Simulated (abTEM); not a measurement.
# Atom columns of Li₃BrO along [001]: a STEM simulation

Li₃BrO (space group Pm3̄m, No. 221); a = 4.014 Å. Multislice simulation (abTEM) with 100 keV electrons focused to a probe of 25 mrad half-angle, through 40 Å of crystal along [001], with the atoms at rest. The potential is that of free atoms plus the change by bonding from a PBE density from GPAW (a 550 eV cutoff and 5 × 5 × 5 k-points). The annular bright-field detector collects from 12 to 25 mrad. Symbols in the lower left quarter mark the atom columns.

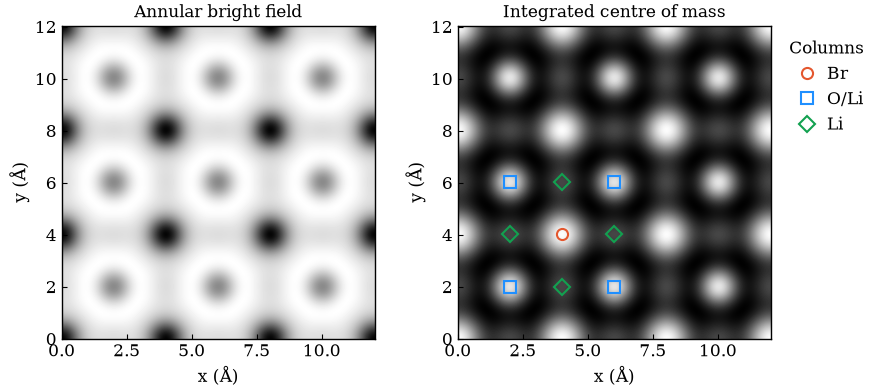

In the annular bright field atoms are dark: the Br column lies about 34 % under the open gap, O/Li about 15 % and Li about 3 %. The integrated centre-of-mass signal is built from the deflection of the beam and is bright on the atoms; here the Br column is the brightest and Li the faintest of the columns. In the length of one repeat the O/Li column holds two atoms and the Br column one.

The structure is taken as given: this run doesn't tell whether it is the form that the compound takes at room conditions.

Measured cost: 8.8 s on 1 thread of Arm Neoverse V1, shared host (abTEM, STEM image, Li3BrO).
